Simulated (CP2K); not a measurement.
# HF/3-21G run of C2H4Si (ethynylsilane)

What is the vertical singlet–triplet gap of C2H4Si (ethynylsilane) at HF/3-21G? 

The calculation is run with CP2K 2026.2.

8 further runs of the same task are left out: 6 that didn't finish, 2 set aside as unsound or not needed.

## (1) The system as given

The species is C2H4Si (7 atoms), meant as a singlet with charge 0. SMILES: `C#C[SiH3]`. The coordinates come from a PBE0-D4/def2-TZVP relaxation.

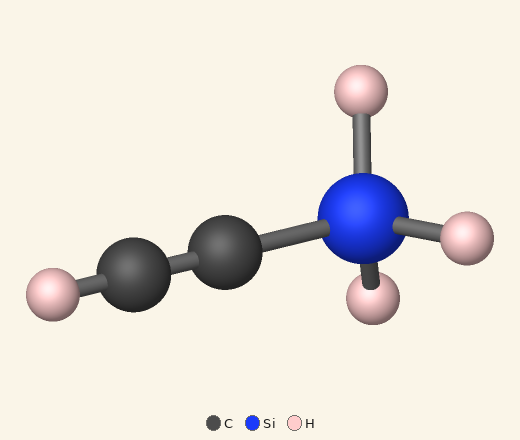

The structure, seen from a chosen angle (carbon dark grey, silicon blue, hydrogen pink).

## (2) The energy at HF/3-21G

Contents of run.inp:

```
&global
   project_name run
   run_type ENERGY
   print_level MEDIUM
&end global
&force_eval
   method QS
   &dft
      basis_set_file_name ./3_21g.basis
      potential_file_name POTENTIAL
      charge 0
      multiplicity 1
      &qs
         method GAPW
         eps_default 1.0E-10
      &end qs
      &mgrid
         cutoff 280
         rel_cutoff 50
         ngrids 4
      &end mgrid
      ! no periodic images
      &poisson
         periodic NONE
         poisson_solver MULTIPOLE
      &end poisson
      &scf
         scf_guess ATOMIC
         eps_scf 1.0E-07
         max_scf 100
         added_mos 10
         &diagonalization
            algorithm STANDARD
         &end diagonalization
         &mixing
            method DIRECT_P_MIXING
            alpha 0.4
         &end mixing
      &end scf
      &xc
         &xc_functional NONE
         &end xc_functional
         ! exact exchange
         &hf
            fraction 1
            &screening
               eps_schwarz 1.0E-10
               screen_on_initial_p F
            &end screening
            &interaction_potential
               potential_type COULOMB
            &end interaction_potential
            &memory
               max_memory 1050
            &end memory
         &end hf
      &end xc
      &print
         &moments
            periodic F
            reference COM
            max_moment 1
         &end moments
         &mo ON
            energies T
            occupation_numbers T
            ndigits 6
            &each
               qs_scf 0
            &end each
            add_last NUMERIC
         &end mo
         &lowdin ON
         &end lowdin
         &hirshfeld OFF
         &end hirshfeld
      &end print
   &end dft
   ! structure
   &subsys
      &cell
         abc [angstrom] 9.7 11.7 9.4
         periodic NONE
      &end cell
      &coord
         UNIT bohr
         C     -1.0973640    -3.5364335     0.3254108
         C     -0.4129052    -1.3728860     0.1179189
         Si     0.6232317     1.8978519    -0.1961536
         H     -1.7026432    -5.4490253     0.5089032
         H     -0.1785791     2.8880684    -2.6928597
         H     -0.5323358     3.4357111     1.8422940
         H      3.4164359     2.0085899     0.0083148
      &end coord
      &topology
         &center_coordinates
         &end center_coordinates
      &end topology
      &kind C
         basis_set 3-21G
         potential ALL
         lebedev_grid 194
         radial_grid 100
      &end kind
      &kind Si
         basis_set 3-21G
         potential ALL
         lebedev_grid 194
         radial_grid 100
      &end kind
      &kind H
         basis_set 3-21G
         potential ALL
         lebedev_grid 194
         radial_grid 100
      &end kind
   &end subsys
&end force_eval
```

The run is started by

```
$ OMP_NUM_THREADS=1 cp2k.psmp run.inp > run.out
```

The log of the run:

```text
CP2K| version string:                                       CP2K version 2026.2
[...]
 GLOBAL| Method name                                                        CP2K
[...]
 GLOBAL| Run type                                                         ENERGY
[...]
 DFT| Spin restricted Kohn-Sham (RKS) calculation                            RKS
 DFT| Multiplicity                                                             1
[...]
 DFT| Charge                                                                   0
[...]
 QS| Method:                                                                GAPW
[...]
 QS| Density cutoff [a.u.]:                                                140.0
[...]
 QS| Relative density cutoff [a.u.]:                                        25.0
[...]
                             - Atoms:                                          7
[...]
                             - Spherical basis functions:                     39
[...]
 Number of electrons:                                                         30
[...]
     1 P_Mix/Diag. 0.40E+00    0.6     0.65456401      -365.5206738290 -3.66E+02
[...]
    15 DIIS/Diag.  0.25E-06    0.2     0.00000009      -364.9659592553 -1.93E-12
  *** SCF run converged in    15 steps ***
[...]
  Overlap energy of the core charge distribution:               0.00006263002241
  Self energy of the core charge distribution:               -189.52779631830754
  Core Hamiltonian energy:                                   -172.97608675135618
  Hartree energy:                                              59.94471058155373
  Exchange-correlation energy:                                  0.00000000000000
  Hartree-Fock Exchange energy:                               -31.97859525950994
[...]
                     Mulliken Population Analysis
 #  Atom  Element  Kind  Atomic population                           Net charge
       1     C        1          6.444209                             -0.444209
       2     C        1          6.470629                             -0.470629
       3     Si       2         12.861800                              1.138200
       4     H        3          0.663036                              0.336964
       5     H        3          1.186762                             -0.186762
       6     H        3          1.187430                             -0.187430
       7     H        3          1.186134                             -0.186134
 # Total charge                             30.000000                  0.000000
[...]
  Dipole moment [Debye]
    X= -0.1393296E+00 Y= -0.4572227E+00 Z=  0.4264061E-01  Total=      0.4798787
 ENERGY| Total FORCE_EVAL ( QS ) energy [hartree]           -364.965959255284190
[...]
```

Run time: 4.8 s. Hardware: 1 thread of Arm Neoverse V1, shared host; peak memory 0.53 GiB.

## (3) The triplet

Contents of molecule.inp:

```
&GLOBAL
 PROJECT_NAME molecule
 RUN_TYPE ENERGY
 PRINT_LEVEL MEDIUM
&END

&FORCE_EVAL
 METHOD Quickstep
 &DFT
  BASIS_SET_FILE_NAME ./3_21g.basis
  POTENTIAL_FILE_NAME POTENTIAL
  MULTIPLICITY 3
  SPIN_POLARIZED T
  &QS
   METHOD GAPW
   EPS_DEFAULT 1.0E-10
  &END
  &MGRID
   CUTOFF 280
   REL_CUTOFF 50
   NGRIDS 4
  &END
  &POISSON
   PERIODIC NONE
   POISSON_SOLVER MULTIPOLE
  &END
  &SCF
   SCF_GUESS ATOMIC
   EPS_SCF 1.0E-06
   MAX_SCF 50
   &OT
    MINIMIZER DIIS
    PRECONDITIONER FULL_ALL
   &END
   &OUTER_SCF
    EPS_SCF 1.0E-06
    MAX_SCF 10
   &END
  &END
  &XC
   &XC_FUNCTIONAL NONE
   &END
   &HF
    FRACTION 1
    &SCREENING
     EPS_SCHWARZ 1.0E-10
    &END
    &MEMORY
     MAX_MEMORY 1050
    &END
   &END
  &END
  &PRINT
   &MOMENTS
    PERIODIC F
    REFERENCE COM
    MAX_MOMENT 1
   &END
   &MO_CUBES
    NLUMO 1
    NHOMO -1
    WRITE_CUBE F
   &END
   &LOWDIN ON
   &END
   &HIRSHFELD OFF
   &END
  &END
 &END
 &SUBSYS
  &CELL
   ABC 9.7 11.7 9.4
   PERIODIC NONE
  &END
  &COORD
   C     -0.580700    -1.871400     0.172200
   C     -0.218500    -0.726500     0.062400
   Si     0.329800     1.004300    -0.103800
   H     -0.901000    -2.883500     0.269300
   H     -0.094500     1.528300    -1.425000
   H     -0.281700     1.818100     0.974900
   H      1.807900     1.062900     0.004400
  &END
  &TOPOLOGY
   &CENTER_COORDINATES
   &END
  &END
  &KIND C
   BASIS_SET 3-21G
   POTENTIAL ALL
   LEBEDEV_GRID 194
   RADIAL_GRID 100
  &END
  &KIND Si
   BASIS_SET 3-21G
   POTENTIAL ALL
   LEBEDEV_GRID 194
   RADIAL_GRID 100
  &END
  &KIND H
   BASIS_SET 3-21G
   POTENTIAL ALL
   LEBEDEV_GRID 194
   RADIAL_GRID 100
  &END
 &END
&END
```

The run is started by

```
$ OMP_NUM_THREADS=1 cp2k.psmp molecule.inp > molecule.out
```

The log of the run:

```text
CP2K| version string:                                       CP2K version 2026.2
[...]
 GLOBAL| Method name                                                        CP2K
[...]
 GLOBAL| Run type                                                         ENERGY
[...]
 DFT| Spin unrestricted (spin-polarized) Kohn-Sham calculation               UKS
 DFT| Multiplicity                                                             3
[...]
 DFT| Charge                                                                   0
[...]
 QS| Method:                                                                GAPW
[...]
 QS| Density cutoff [a.u.]:                                                140.0
[...]
 QS| Relative density cutoff [a.u.]:                                        25.0
[...]
                             - Atoms:                                          7
[...]
                             - Spherical basis functions:                     39
[...]
 Number of electrons:                                                         16
[...]
     1 OT DIIS     0.15E+00    0.7     0.25381393      -344.7932616181 -3.45E+02
[...]
    41 OT DIIS     0.15E+00    0.4     0.00000098      -364.7882778755 -8.10E-10
  *** SCF run converged in    41 steps ***
[...]
  Overlap energy of the core charge distribution:               0.00006263004857
  Self energy of the core charge distribution:               -189.52779631830754
  Core Hamiltonian energy:                                   -172.61817273890796
  Hartree energy:                                              59.82965160470783
  Exchange-correlation energy:                                  0.00000000000000
  Hartree-Fock Exchange energy:                               -32.07144027153144
[...]
                     Mulliken Population Analysis
 #  Atom  Element  Kind  Atomic population (alpha,beta) Net charge  Spin moment
       1     C        1         3.798809     2.644853    -0.443662     1.153956
       2     C        1         3.687780     2.746386    -0.434165     0.941394
       3     Si       2         6.376018     6.499072     1.124910    -0.123054
       4     H        3         0.273286     0.386424     0.340290    -0.113138
       5     H        3         0.595699     0.594226    -0.189925     0.001473
       6     H        3         0.647471     0.554715    -0.202186     0.092756
       7     H        3         0.620937     0.574325    -0.195262     0.046613
 # Total charge and spin       16.000000    14.000000    -0.000000     2.000000
[...]
  Dipole moment [Debye]
    X= -0.2524269E+00 Y= -0.8293745E+00 Z=  0.4235698E-01  Total=      0.8679721
[...]
 HOMO - LUMO gap [eV] :   11.374187
 ENERGY| Total FORCE_EVAL ( QS ) energy [hartree]           -364.788277875462029
[...]
```

Wall time 39 s (1 thread of Arm Neoverse V1, shared host); peak memory 0.55 GiB.

## (4) Summary of results

At HF/3-21G:

| quantity | value |
| --- | --- |
| singlet: total energy | -364.96596 Eh |
| singlet: dipole moment | 0.48 D |
| singlet: HOMO energy | -10.94 eV |
| singlet: LUMO energy | 4.25 eV |
| singlet: HOMO–LUMO gap | 15.19 eV |
| triplet: total energy | -364.78828 Eh |
| triplet: dipole moment | 0.87 D |
| triplet: HOMO energy (highest over α and β) | -5.89 eV |
| triplet: LUMO energy (lowest over α and β) | 0.57 eV |
| triplet: ⟨S²⟩ | 2.018 |
| vertical energy of the triplet above the singlet | 4.835 eV |

What this shows: At this shape the triplet lies 4.83 eV (467 kJ/mol) above the singlet.
